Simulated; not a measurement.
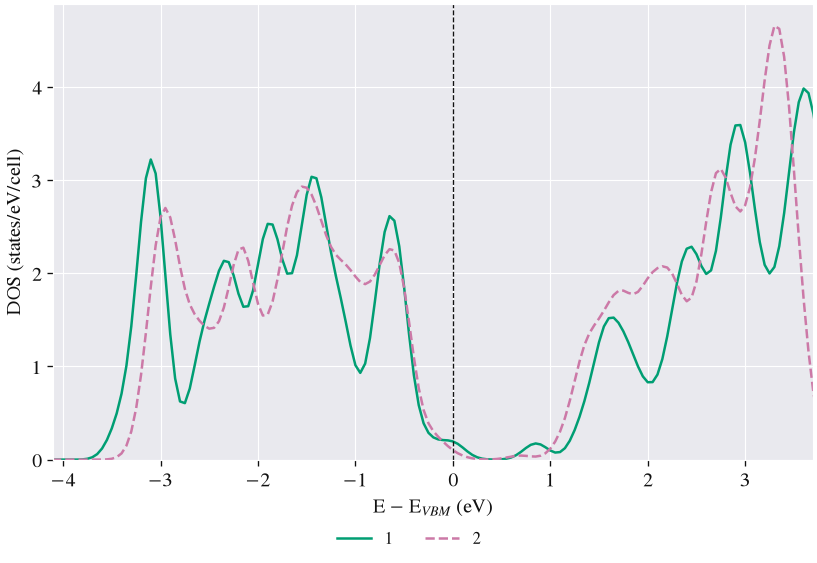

Total densities of states of Bi (slab), 2 atoms in the cell, buckled honeycomb monolayer type, uniaxial (x) strain +4.0%, by two methods on the same cell. The curves are built from the levels of the k mesh with Gaussians 0.3 eV wide, which also blur the band edges. Each is counted from its own valence-band top.

Question: Which curve is which? The methods: HSE06, r2SCAN.

Answer: 1 is HSE06; 2 is r2SCAN. HSE06 gives a gap of 0.85 eV and r2SCAN gives a gap of 0.69 eV.

The meshes differ, so part of the difference in shape comes from the coarser one.

Settings. HSE06: DFT, HSE06, plane waves, PAW, no spin polarisation, 6×6×1 k mesh, 420 eV cutoff. r2SCAN: DFT, r2SCAN, plane waves, PAW, no spin polarisation, 12×12×1 k mesh, 500 eV cutoff.

Spin-orbit coupling is left out, which matters for Bi.

Run times: of two timed runs behind this (inputs of 2 atoms), the shorter needed 26 s of wall time and the longer 37 s, on 2 threads of AMD EPYC 7R13 (Zen 3), plus one NVIDIA H100 GPU for one of the runs. The hosts were shared, so the times are rough. The program was a development build.
